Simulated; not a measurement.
**Correcting a cheap level on molecular compounds of In**

The vertical ionisation energy (cation less neutral) in eV of 6 molecular compounds of In: x at wB97M-V/def2-TZVPP, y at CCSD(T)/def2-TZVPP. Shapes, held fixed at every level: PBE0-D4/def2-TZVP. Flexible molecules stand in one conformer, not always the lowest. Programs: an electronic-structure code.

| molecule | x (eV) | y (eV) |
| --- | --- | --- |
| C4H12InN (SMILES CC(C)(C)[NH][InH2]) | 8.16 | 8.19 |
| InH(NH2)(OH) | 9.48 | 9.42 |
| C4H11InO3 (SMILES C[O][In]([OH])[O]C(C)C) | 9.71 | 9.75 |
| InSi2NH6ClF (SMILES [F][In]([Cl])[N]([SiH3])[SiH3]) | 9.94 | ? |
| In(SH)2Cl | 10.13 | 10.04 |
| C2H5Cl2In (SMILES C[CH2][In]([Cl])[Cl]) | 10.23 | 10.23 |

**Question.** Fit y = c + s·x to the known rows and predict y for InSi2NH6ClF.

**Answer.** 
1. Means of the 5 rows: x = 9.5420, y = 9.526.
2. Σ(Δx)² = 2.7611, Σ(Δx·Δy) = 2.6771, so the slope is 2.6771/2.7611 = 0.96958.
3. Intercept: 9.526 − (0.96958) × 9.5420 = 0.274. The largest residual of the fit is 0.061.
4. InSi2NH6ClF: 0.274 + 0.96958 × 9.94 = 9.91 eV.

CCSD(T)/def2-TZVPP gives 10.01 eV, so the prediction is off by -0.10 eV, more than the largest residual. Uncorrected, wB97M-V/def2-TZVPP misses it by -0.07 eV, and the other rows by 0.04 on average. The line makes this one worse. Left out in turn, the other rows are missed by 0.06 eV on average, worse than no correction. Cations run unrestricted. For atoms past krypton def2 sets carry core potentials with scalar relativity. Outer-core shells of In are correlated, in sets that cover them unevenly.

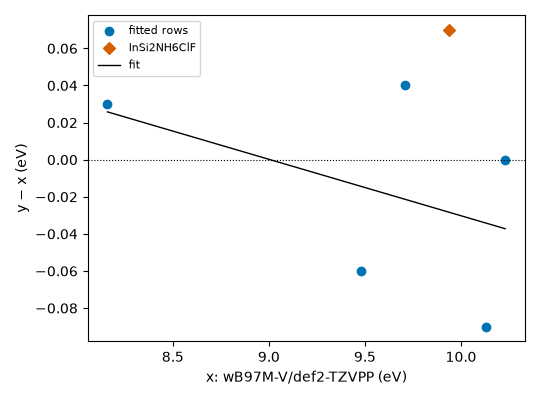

The correction y − x against x, with the fitted line and the withheld molecule.

Wall time of the runs with 6 to 19 atoms in the input: CCSD(T)/def2-TZVPP single point (6 runs), 2.1 to 41 s each on one NVIDIA H100 GPU, with 2 to 4 threads; wB97M-V/def2-TZVPP single point (6 runs), 4.7 to 33 s each on 2 to 4 threads, plus one NVIDIA H100 GPU for 3 of the runs. They ran on 2 to 4 threads of AMD EPYC 7R13 (where recorded), plus one NVIDIA H100 GPU for 9 of the runs. This isn't a like-for-like benchmark. Some hosts and some GPUs were shared, so the times are rough. The program was a development build.
